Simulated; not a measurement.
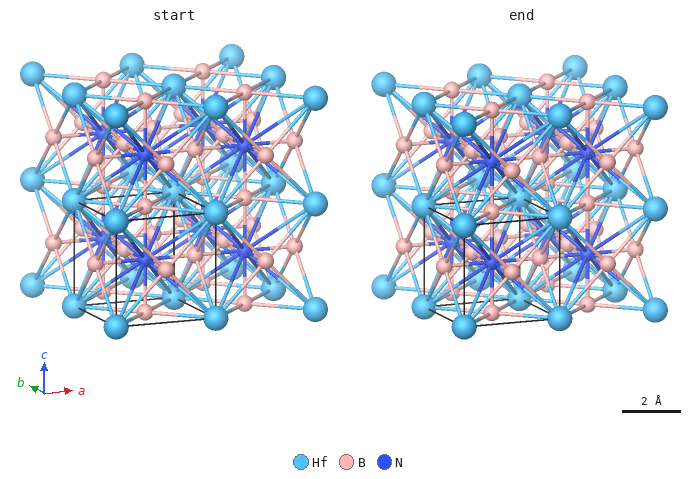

The structure of crystalline HfB3N (a generated structure, set up in Pm-3m) (coarse preliminary run) before (left) and after (right) a relaxation, at one scale.

The picture is a ball-and-stick view of the cell of the calculation, repeated 2 × 2 × 2 with one cell outlined, seen slightly off an axis.

Theory: DFT PBE, scalar-relativistic, plane waves, PAW.

Input
```yaml
crystal:
  lattice:
    - [3.78050981, 0.0, 0.0]
    - [0.0, 3.78050981, 0.0]
    - [0.0, 0.0, 3.78050981]
  atoms:
    - { symbol: Hf, position: [0.0, 0.0, 0.0] }
    - { symbol: B, position: [0.5, 0.5, 0.0] }
    - { symbol: B, position: [0.5, 0.0, 0.5] }
    - { symbol: B, position: [0.0, 0.5, 0.5] }
    - { symbol: "N", position: [0.5, 0.5, 0.5] }
basis:
  ecutwfc: 420
kpoints:
  mp_grid: { grid: [4, 4, 4] }
hamiltonian:
  xc: pbe
scf:
  occupations: { method: gaussian, width: 0.1 }
  lower_state_search: "off"
output:
  forces: true
  stress: true
  eigenvalues: true
relax:
  adjacent_minimum: "off"
  f_tol: 0.04
  max_steps: 70
  cell: { stress_tol: 0.4 }
```

Run as
```bash
dft run input.yaml --threads 1 --pin off --max-ram 2560MiB --backend cpu --events-out ev --progress --plain --runs-dir out
```

> What changed between the two?

Over 3 accepted moves (5 points after the start) the energy falls by 75.4 meV per atom. All forces vanish by symmetry, so only the cell relaxes. The pressure goes from −17.37 to 0.00 GPa. At 2 points the geometry stayed and the basis and grid were re-selected for the new cell (energy shift of 1.3 meV per atom at most each time). The atoms keep their places relative to the cell (all moves are under 0.005 Å). The volume changes by −11.7 %, with a = b = c 3.781 → 3.627 Å (−4.0 %). Near-neighbour distances that change, for instance: Hf1–N5 3.274 → 3.141 Å, Hf1–B2 2.673 → 2.565 Å, B2–N5 1.890 → 1.814 Å. The space group stays Pm-3m (No. 221).

Limits of the set-up: the k-point mesh may be coarse for a cell with partly filled bands.

Cost: the PBE cell relaxation behind this (5 atoms in its input) took 13 s (wall time) on one thread of Arm Neoverse N1, with a peak memory of 0.31 GiB. The host was shared with other jobs. The program was a development build.
